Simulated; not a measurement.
# TeWS (2H monolayer (Janus)): band edges against the vacuum level

Aim: where the band edges of TeWS (2H monolayer (Janus)) lie below the vacuum, level by level.

Program: an electronic-structure code. Level of theory: density functionals and G0W0, plane waves, PAW, Coulomb interaction cut off across the vacuum. Results are calculated unless marked as measured.

**1. The starting structure**

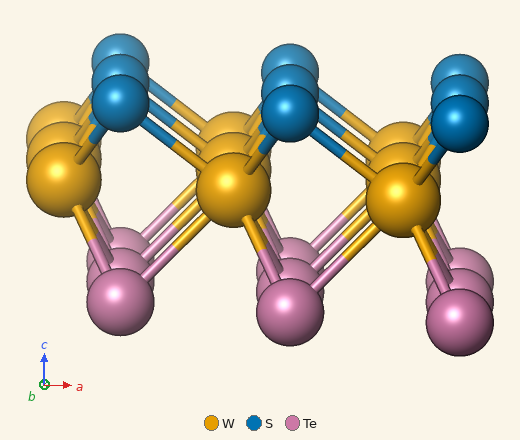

The starting structure, seen nearly edge on (tungsten orange, sulfur blue, tellurium pink). 3×3×1 cells are drawn.

The cell holds 3 atoms: 1 W, 1 S and 1 Te. Its edges and angles: a = 3.317 Å, b = 3.317 Å, c = 30.000 Å, α = 90.0°, β = 90.0°, γ = 120.0°. Vacuum lies along c.

The structure was relaxed with PBEsol. The runs that relaxed it are not among those shown. Spin-orbit coupling is left out unless a step names it. The Coulomb interaction is cut off across the vacuum.

**2. PBEsol, 6×6×1 mesh**

The cheap functional maps the bands first; the places of the edges decide which points the dearer methods must see.

This step: DFT, PBEsol, plane waves, PAW; PAW set soft_1.

File input.yaml:

```yaml
crystal:
  lattice:
    - [3.3167093228, 0.0, 0.0]
    - [-1.6583546614, 2.8723545305, 0.0]
    - [0.0, 0.0, 30.0]
  atoms:
    - { symbol: W, position: [0.3333333333, 0.6666666667, 0.5071411286] }
    - { symbol: S, position: [0.6666666667, 0.3333333333, 0.5563709437] }
    - { symbol: Te, position: [0.6666666667, 0.3333333333, 0.4436290563] }
  periodic: [true, true, false]
kpoints:
  mp_grid: { grid: [6, 6, 1] }
  band_path:
    path:
      - [0, 0, 0]
      - [0.5, 0, 0]
      - [0.3333333333333, 0.3333333333333, 0]
      - [0, 0, 0]
    npoints: 10
hamiltonian:
  xc: pbesol
  pseudopotentials: { kind: paw, paw: { folder: soft_1 }, xc_functional: pbe }
scf:
  occupations: { method: fermi_dirac, width: 0.02 }
  n_extra_bands: 5
output:
  eigenvalues: true
  write_density: true
  write_potential: true
  elf: true
  volumetric_format: npy
```

Started as:

```bash
> dft run input.yaml --threads 4 --pin off --max-ram 17510MiB --backend cpu --events-out ev --progress --plain --runs-dir out
```

Numbers of over 12 decimals in the logs are rounded to 6 here.

The log of the run:

```text
scf.n_extra_bands = 5 over 18 filled bands (N_el = 36.0): the run solves 23 bands
Engine: dft, aarch64-unknown-linux-gnu
Pseudopotentials: kind: paw
Pseudopotential: W, paw, valence charge 14, recommended cutoff 420 eV (normal), soft_1/W.paw
Pseudopotential: S, paw, valence charge 6, recommended cutoff 420 eV (normal), soft_1/S.paw
Pseudopotential: Te, paw, valence charge 16, recommended cutoff 420 eV (normal), soft_1/Te.paw
Functional definition: PBEsol
  exchange = pbesol_x
  correlation = pbesol_c
Crystal: 3 atoms, lattice volume = 285.803 Å³
Basis set: ecut = 420 eV, 5657 PW (Γ)
Bands: 23, of which v1, the nominal top of the filled ones, is band 18 counted from 1 (17 counted from 0)
Symmetry: 6 space group operations
Space group: P3m1 (ITA 156), of the structure as read, at distance tolerance 6.6e-5 Å
k-points: 7 of 36 (time reversal used)
Non-local potential: W, projectors of the file, l = 0: 3, l = 1: 2, l = 2: 2, l = 3: 1
Non-local potential: S, projectors of the file, l = 0: 2, l = 1: 2, l = 2: 1
Non-local potential: Te, projectors of the file, l = 0: 2, l = 1: 2, l = 2: 2, l = 3: 1
PAW form: soft (Blöchl's): semilocal exchange-correlation on the pseudo side does not see the compensation charge
PAW frozen core: W, regenerated for the run's functional, and the local potential with it (the file was generated under x = pbe(κ = 0.804, μ = 0.219515), c = pbe(β = 0.066725))
PAW frozen core: S, regenerated for the run's functional, and the local potential with it (the file was generated under x = pbe(κ = 0.804, μ = 0.219515), c = pbe(β = 0.066725))
PAW frozen core: Te, regenerated for the run's functional, and the local potential with it (the file was generated under x = pbe(κ = 0.804, μ = 0.219515), c = pbe(β = 0.066725))
PAW one-centre angular grid: W, 590 points (default); XC on 64 Gauss nodes
PAW one-centre angular grid: S, 110 points (default); XC on 64 Gauss nodes
PAW one-centre angular grid: Te, 590 points (default); XC on 64 Gauss nodes
Initial density: superposition of atomic densities (neutral atoms: chi_scale 0, normalization atom)
Initial wavefunctions: pseudopotential atomic-orbital guess
Functional: x = pbesol(κ = 0.804, μ = 0.123457), c = pbesol(β = 0.046)
SCF iter   1: F=—  HF=-18045.850232 eV  |F-HF|=—  |Δ(HF+E_count)|=         —  Δρ=1.70e-2  dr2=3.59e0  ethr=3.10e-3  ⟨swp⟩=18.4  Hψ=1554  notcnv=0
preconditioner: auto → Resta (q_TF=auto, 1.932 Å⁻¹)  ε∞=2.1  [insulator: Δε(μ)=1.354 eV  Ē_g=8.748 eV  σ=0.020 eV  W_gap=1.00  n_scr=18 (ndim 8)  ℏωp=9.3 eV  f_vac=0.748  D(μ)=0.00/eV (n_scr^D=0)  ε∞_Penn≈2.1  vacuum switching on, ρ_ref=5.6e-3 e/Å³]
SCF iter   2: F=—  HF=-18046.162971 eV  |F-HF|=—  |Δ(HF+E_count)|=   3.13e-1  Δρ=1.69e-2  dr2=1.03e1  ethr=3.10e-3  ⟨swp⟩=6.1  Hψ=516  notcnv=0  defer=7  recentre
SCF iter   3: F=—  HF=-18045.457177 eV  |F-HF|=—  |Δ(HF+E_count)|=   7.06e-1  Δρ=1.05e-2  dr2=1.02e0  ethr=3.10e-3  ⟨swp⟩=5.3  Hψ=432  notcnv=0  defer=5
SCF iter   4: F=—  HF=-18045.299959 eV  |F-HF|=—  |Δ(HF+E_count)|=   1.57e-1  Δρ=2.91e-3  dr2=2.37e-2  ethr=2.84e-3  ⟨swp⟩=3.7  Hψ=291  notcnv=0  defer=6
SCF iter   5: F=—  HF=-18045.304654 eV  |F-HF|=—  |Δ(HF+E_count)|=   4.70e-3  Δρ=1.32e-3  dr2=8.78e-3  ethr=6.59e-5  ⟨swp⟩=4.3  Hψ=439  notcnv=0  defer=7
SCF iter   6: F=—  HF=-18045.302722 eV  |F-HF|=—  |Δ(HF+E_count)|=   1.93e-3  Δρ=4.06e-4  dr2=3.88e-4  ethr=2.44e-5  ⟨swp⟩=3.7  Hψ=367  notcnv=0  defer=7
SCF iter   7: F=—  HF=-18045.302885 eV  |F-HF|=—  |Δ(HF+E_count)|=   1.63e-4  Δρ=1.39e-4  dr2=6.21e-5  ethr=1.08e-6  ⟨swp⟩=2.9  Hψ=299  notcnv=0  defer=7
SCF iter   8: F=—  HF=-18045.302884 eV  |F-HF|=—  |Δ(HF+E_count)|=   1.57e-6  Δρ=6.50e-5  dr2=1.50e-5  ethr=1.72e-7  ⟨swp⟩=3.1  Hψ=359  notcnv=0  defer=7
SCF iter   9: F=—  HF=-18045.302887 eV  |F-HF|=—  |Δ(HF+E_count)|=   3.16e-6  Δρ=1.46e-5  dr2=1.46e-6  ethr=4.17e-8  ⟨swp⟩=4.3  Hψ=363  notcnv=0  defer=7
SCF iter  10: F=—  HF=-18045.302888 eV  |F-HF|=—  |Δ(HF+E_count)|=   8.29e-7  Δρ=4.64e-6  dr2=1.08e-7  ethr=4.06e-9  ⟨swp⟩=3.4  Hψ=308  notcnv=0  defer=7
SCF iter  11: F=-18045.302888 eV  HF=-18045.302888 eV  |F-HF|=8.26e-9  |Δ(HF+E_count)|=   1.32e-7  Δρ=2.37e-6  dr2=2.15e-8  ethr=2.78e-10  ⟨swp⟩=16.0  Hψ=672  notcnv=0
SCF 1 converged in 11 iterations: F = -18045.302888 eV  dr2 = 2.15e-8
[...]
NSCF: frozen V_eff on 31 k-points
WARN: The output density's exchange-correlation potential varies sharply where the density is thin. Do not read a vacuum level from v_tot or v_xc, or from such a field of the output density. On a cell that repeats whose density bears no net charge and no dipole along the vacuum's axis use v_es (v_loc + v_h of the components); under efield.dipole_correction with no amplitude use v_es + v_field, which holds any externa [...]
SCF converged after 11 iterations
Free energy (F): -18045.302888 eV
Harris-Foulkes:  -18045.302888 eV  (|F-HF|=8.26e-9)
Internal energy: -18045.302888 eV  (E = F + TS)
E sigma→0 (E₀):  -18045.302888 eV
Fermi energy:    -4.421524 eV
--- Per-component energies (eV) ---
  E_band       = -1020.300585
  E_kinetic    = 702.419082
  E_local      = -75207.004006  (includes V_loc(G=0)·N_el)
  E_nonlocal   = 81.377896
  E_hartree    = 37195.640520
  E_xc         = -476.040954
  E_vxc        = -416.459500  (∫ρ·V_xc dr)
  E_paw        = -13638.078528  (= ΣΔE_a)
  E_vpaw       = -571.893034  (= ΣTr[D̂ρ^β])
  E_aug_tail   = 0.000231  (compensation charges beyond the density's cutoff)
  E_ewald      = 33295.724253
  E_core_change = 0.658618  (= ΣΔE_core)
  E_smearing   = -0.000000  (= −TS)
  E_closure    = -0.000000  (closes the sum)
  Σ components = -18045.302888   (vs F -18045.302888, Δ=0.00e0)
--- Band table (eV; the first three rows and the last of 7) ---
  k-point 0: bands = [... 14 lower, -7.8830, -5.9751, -5.9751, -5.0863, -2.2812 (-2.2812°), -2.2812 (-2.2812°), -1.3575, -1.2203, ... 1 higher]
  k-point 1: bands = [... 14 lower, -7.8291, -6.6765, -6.2384, -5.3633, -2.9866, -2.3422, -2.2921, -1.3421, ... 1 higher]
  k-point 2: bands = [... 14 lower, -8.1107, -7.2800, -6.1789, -5.9948, -3.4579, -2.8332, -1.6653, -0.8762, ... 1 higher]
  k-point 6: bands = [... 14 lower, -8.7685, -8.6077, -7.2905, -5.3804, -3.6988, -2.6186, -1.6323, -0.3556, ... 1 higher]
  ° read free of the cell's end (the report's vacuum.weakly_bound_levels)
```

Elapsed: 3.6 s, on 4 threads of Arm Neoverse V2, shared host; peak memory 0.54 GiB.

The column dr2 measures how far the density is from self-consistency, as an energy; F and HF (Harris–Foulkes) agree once it is small.

This step gave:

| Property | Result |
| --- | --- |
| filled bands | 18 |
| gap | 1.341 eV |
| valence top at | Γ |
| conduction bottom at | k = (0.200, 0.200, 0.000) |
| least direct gap | 1.682 eV |
| cell height | 30.00 Å |
| thickness between outer atoms | 3.382 Å |
| ionisation potential (top face) | 5.774 eV |
| electron affinity (top face) | 4.433 eV |

The gap is indirect, with the least direct gap 0.34 eV higher.

The planar mean of the electrostatic potential energy by height above the sheet's middle:

| height above the sheet's middle (Å) | planar mean of the electrostatic potential energy (eV) |
| --- | --- |
| -8 | -0.688 |
| -7 | -0.688 |
| -6 | -0.688 |
| -5 | -0.694 |
| -4 | -0.793 |
| -3 | -2.57 |
| -2 | -13.7 |
| -1 | -12.5 |
| 0 | -17.7 |
| 1 | -12.6 |
| 2 | -10.9 |
| 3 | -0.0888 |
| 4 | 0.653 |
| 5 | 0.686 |
| 6 | 0.688 |
| 7 | 0.688 |
| 8 | 0.688 |

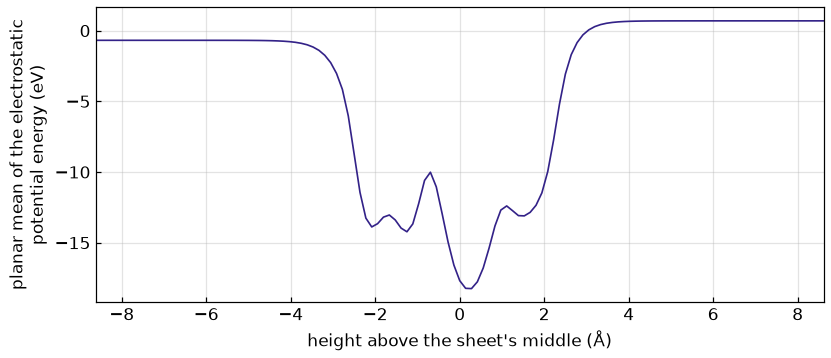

Planar mean of the electrostatic potential energy, plotted against height above the sheet's middle.

**3. HSE06, 6×6×1 mesh**

The screened hybrid is the usual rung above semilocal functionals: a quarter of exact exchange, cut off beyond a few ångström.

This step: DFT, HSE06, plane waves, PAW; PAW set soft_1.

File input.yaml:

```yaml
crystal:
  lattice:
    - [3.3167093228, 0.0, 0.0]
    - [-1.6583546614, 2.8723545305, 0.0]
    - [0.0, 0.0, 30.0]
  atoms:
    - { symbol: W, position: [0.3333333333, 0.6666666667, 0.5071411286] }
    - { symbol: S, position: [0.6666666667, 0.3333333333, 0.5563709437] }
    - { symbol: Te, position: [0.6666666667, 0.3333333333, 0.4436290563] }
  periodic: [true, true, false]
kpoints:
  mp_grid: { grid: [6, 6, 1] }
  band_path:
    path:
      - [0.0, 0.0, 0.0]
      - [0.5, 0.0, 0.0]
      - [0.3333333333, 0.3333333333, 0.0]
      - [0.2, 0.2, 0.0]
    npoints: 1
hamiltonian:
  xc: hse06
  pseudopotentials: { kind: paw, paw: { folder: soft_1 } }
scf:
  occupations: { method: fixed }
  n_extra_bands: 5
  convergence: { dr2_threshold: 1.0e-10 }
output:
  eigenvalues: true
```

The log of the run:

```text
[...]
davidson cushion auto → on  (no smearing: the cushion is to keep the highest requested band from converging to the state above it; pin scf.eigensolver.cushion to override)
Crystal: 3 atoms, lattice volume = 285.803 Å³
Basis set: ecut = 420 eV, 5657 PW (Γ)
Bands: 23, of which v1, the nominal top of the filled ones, is band 18 counted from 1 (17 counted from 0)
Symmetry: 6 space group operations
[...]
k-points: 7 of 36 (time reversal used)
[...]
iter 1 solved again at ethr=9.06e-3 eV; its pass at ethr=1.00e-1 eV (dr2=3.26e0 eV) is discarded
[...]
SCF iter   9: F=-18269.119053 eV  HF=-18269.119124 eV  |F-HF|=7.06e-5  |Δ(HF+E_count)|=   9.17e-5  Δρ=1.79e-4  dr2=1.79e-4  ethr=3.35e-6  ⟨swp⟩=2.9  Hψ=363  notcnv=0  defer=2
SCF 1 stopped early in 9 iterations: F = -18269.119053 eV  dr2 = 1.79e-4
[...]
NSCF: frozen V_eff on 4 k-points
hybrid SCF converged: 2 outer / 18 inner (+9 warm-up), last move |dexx| = 4.56e-7 eV, tail = 1.50e-8 eV
Stability not checked: this state was not tested for a lower state beside it, because the functional holds exact exchange (a hybrid, or Hartree-Fock), whose exchange loop this test does not read (fock_operator; see scf.lower_state_search)
Free energy (F): -18274.992378 eV
Frozen-core exchange: fock
[...]
Internal energy: -18274.992378 eV  (E = F + TS)
E sigma→0 (E₀):  -18274.992378 eV
Fermi energy:    -5.414454 eV
[...]
--- Band table (eV; the first three rows and the last of 7) ---
  k-point 0: bands = [... 14 lower, -8.5636, -6.4000, -6.4000, -5.4145, -1.9282, -1.9282, -1.3013, -0.8465, ... 1 higher]
  k-point 1: bands = [... 14 lower, -8.5174, -7.1959, -6.6982, -5.7537, -2.7287, -1.9862, -1.9619, -0.9224, ... 1 higher]
  k-point 2: bands = [... 14 lower, -8.8535, -7.9049, -6.6615, -6.4676, -3.2232, -2.5600, -1.2341, -0.3759, ... 1 higher]
  k-point 6: bands = [... 14 lower, -9.6111, -9.3918, -7.9684, -5.6770, -3.5046, -2.3160, -1.2166, 0.1358, ... 1 higher]
  the weakly bound empty levels are not read free of the cell's end (exact_exchange)
```

Elapsed: 52 s, on 4 threads; peak memory 3.9 GiB.

This step gave:

* gap: 1.851 eV
* valence top at: Γ
* conduction bottom at: k = (0.200, 0.200, 0.000)
* least direct gap: 2.172 eV
* cell height: 30.00 Å
* thickness between outer atoms: 3.382 Å
* ionisation potential (top face): 6.172 eV
* electron affinity (top face): 4.321 eV
* exact-exchange fraction: 0.25

The gap stands +0.51 eV against PBEsol.

**4. PBE0, 6×6×1 mesh**

PBE0 keeps its quarter of exact exchange at all distances, which suits crystals with ε∞ near 4 best.

This step: DFT, PBE0, plane waves, PAW; PAW set soft_1.

Changes to input.yaml since step 3:

```diff
@@ -20,3 +20,3 @@
 hamiltonian:
-  xc: hse06
+  xc: pbe0
   pseudopotentials: { kind: paw, paw: { folder: soft_1 } }
@@ -25,4 +25,7 @@
   n_extra_bands: 5
-  convergence: { dr2_threshold: 1.0e-10 }
 output:
   eigenvalues: true
+  write_density: true
+  write_potential: true
+  elf: true
+  volumetric_format: npy
```

The log of the run:

```text
[...]
Crystal: 3 atoms, lattice volume = 285.803 Å³
Basis set: ecut = 420 eV, 5657 PW (Γ)
Bands: 23, of which v1, the nominal top of the filled ones, is band 18 counted from 1 (17 counted from 0)
Symmetry: 6 space group operations
[...]
k-points: 7 of 36 (time reversal used)
[...]
k-point 0: bands = [... 14 lower, -8.9620, -6.7530, -6.7530, -5.7632, -1.5754, -1.5754, -1.0652, -0.4720, ... 1 higher]
  k-point 1: bands = [... 14 lower, -8.9133, -7.5560, -7.0584, -6.1081, -2.3841, -1.6298, -1.6060, -0.5494, ... 1 higher]
  k-point 2: bands = [... 14 lower, -9.2406, -8.2844, -7.0371, -6.8222, -2.8714, -2.2099, -0.8646, 0.0050, ... 1 higher]
  k-point 6: bands = [... 14 lower, -10.0098, -9.7865, -8.3463, -6.0125, -3.1797, -1.9627, -0.8344, 0.5015, ... 1 higher]
  the weakly bound empty levels are not read free of the cell's end (exact_exchange)
[key lines of the parts left out:]
Free energy (F): -18271.860148 eV
Fermi energy:    -5.763234 eV
```

Elapsed: 52 s, on 4 threads; peak memory 3.9 GiB; 3.3 min of CPU time.

Numbers from this step:

```yaml
gap: 2.533 eV
valence_top_at: Γ
conduction_bottom_at: k = (0.200, 0.200, 0.000)
least_direct_gap: 2.833 eV
ionisation_potential_top_face: 6.528 eV
electron_affinity_top_face: 3.995 eV
```

The gap stands +1.19 eV against PBEsol.

**5. G0W0@PBEsol, 109 bands, 6×6×1 mesh**

G0W0 replaces the xc potential by the self-energy, built once from these orbitals. Only a window of levels is corrected, while the sums run over the empty bands that the input names. This step takes PAW set soft_1 files.

This step: G0W0 on PBEsol, plane waves, PAW; PAW set soft_1.

File input.yaml:

```yaml
crystal:
  lattice:
    - [3.3167093228, 0.0, 0.0]
    - [-1.6583546614, 2.8723545305, 0.0]
    - [0.0, 0.0, 30.0]
  atoms:
    - { symbol: W, position: [0.3333333333, 0.6666666667, 0.5071411286] }
    - { symbol: S, position: [0.6666666667, 0.3333333333, 0.5563709437] }
    - { symbol: Te, position: [0.6666666667, 0.3333333333, 0.4436290563] }
  periodic: [true, true, false]
kpoints:
  mp_grid: { grid: [6, 6, 1] }
hamiltonian:
  xc: pbesol
  pseudopotentials: { kind: paw, paw: { folder: soft_1 }, xc_functional: pbe }
scf:
  occupations: { method: fixed }
gw:
  n_empty_bands: 91
  ecut_chi: 27.0
  qp_bands: [v2, c2]
  qp_kpoints: band_edges
  screening: { model: contour_deformation }
```

The log of the run:

```text
[...]
Crystal: 3 atoms, lattice volume = 285.803 Å³
Basis set: ecut = 420 eV, 5657 PW (Γ)
Bands: 22, of which v1, the nominal top of the filled ones, is band 18 counted from 1 (17 counted from 0)
Symmetry: 6 space group operations
[...]
k-points: 7 of 36 (time reversal used)
[...]
1    20     -2.3420   -13.2235    -3.5285   -17.8573  0.7386    -1.1788    -1.2368  root
[...]
6    17     -7.2903   -18.8660     2.7106   -16.3259  0.7137    -7.1207    -7.1198  root
     6    18     -5.3802   -17.8173     0.9571   -17.3424  0.7397    -4.9026    -4.8979  root
     6    19     -3.6986   -15.2264    -3.1085   -19.5152  0.7358    -2.4522    -2.5183  root
     6    20     -2.6184   -13.0126    -3.3903   -17.4595  0.7387    -1.5111    -1.5618  root
[key lines of the parts left out:]
SCF converged after 11 iterations
Free energy (F): -18045.302888 eV
Fermi energy:    -5.085993 eV
```

Run time: 19 s. Hardware: 4 threads; peak memory 0.93 GiB.

This step gave:

```
bands summed                                 : 109
plane waves in the screening matrix          : 115
G0W0 gap on the mesh                         : 2.070 eV
k of the valence top                         : 0, 0, 0
k of the conduction bottom                   : 0.1667, 0.1667, 0
starting gap on the mesh                     : 1.368 eV
least direct G0W0 gap on the computed points : 2.380 eV
```

The gap on the mesh goes from 1.37 eV to 2.07 eV, a correction of +0.70 eV. Between the two edge states, bare exchange in place of the xc potential would open the gap by 4.87 eV, and correlation takes back 4.16 eV. The start differs from the 1.34 eV found before because this mesh misses an edge.

**6. G0W0@PBEsol, 275 bands, 6×6×1 mesh**

Bands and screening cutoff are moved together, since each hides the error of the other.

Changes to input.yaml since step 5:

```diff
@@ -18,4 +18,4 @@
 gw:
-  n_empty_bands: 91
-  ecut_chi: 27.0
+  n_empty_bands: 257
+  ecut_chi: 54.0
   qp_bands: [v2, c2]
```

The log of the run:

```text
[...]
Crystal: 3 atoms, lattice volume = 285.803 Å³
Basis set: ecut = 420 eV, 5657 PW (Γ)
Bands: 22, of which v1, the nominal top of the filled ones, is band 18 counted from 1 (17 counted from 0)
Symmetry: 6 space group operations
[...]
k-points: 7 of 36 (time reversal used)
[...]
1    20     -2.3420   -13.2235    -3.8786   -17.8573  0.7284    -1.5648    -1.5869  root
[...]
6    17     -7.2903   -18.8660     2.4027   -16.3259  0.7110    -7.4276    -7.4277  root
     6    18     -5.3802   -17.8173     0.5667   -17.3424  0.7312    -5.2886    -5.2883  root
     6    19     -3.6986   -15.2264    -3.4983   -19.5152  0.7261    -2.8877    -2.9081  root
     6    20     -2.6184   -13.0126    -3.7301   -17.4595  0.7310    -1.8811    -1.9015  root
[key lines of the parts left out:]
SCF converged after 11 iterations
Free energy (F): -18045.302888 eV
Fermi energy:    -5.085993 eV
```

Elapsed: 70 s, on 4 threads; peak memory 2.1 GiB.

Numbers from this step:

- bands summed: 275
- plane waves in the screening matrix: 209
- G0W0 gap on the mesh: 2.069 eV
- k of the valence top: 0, 0, 0
- k of the conduction bottom: 0.1667, 0.1667, 0
- starting gap on the mesh: 1.368 eV
- least direct G0W0 gap on the computed points: 2.380 eV

Against the run with 6×6×1 mesh, 91 empty bands, screening to 27 eV, PAW set soft_1 files, the gap moves by −0.001 eV.

(Continued in part 2 of 2.)

[Paths, hosts, dates, memory and timing lines, banners, echoed tables and standing remarks are left out of the program output.]

[Logs are printed without paths, hosts, clocks, repeated set-up lines and the standing remarks that a program may print on its own settings, such as how far it seeks lower states.]

[Runs of the session that timed out or met a known fault of the program may be left out.]

[Cells called generated may have been cut or substituted from an entry of the Crystallography Open Database or the Materials Project.]

[Hosts, paths, dates, database ids (printed as entryN), source tags and the programs' standing remarks are cut or masked in the printed files.]
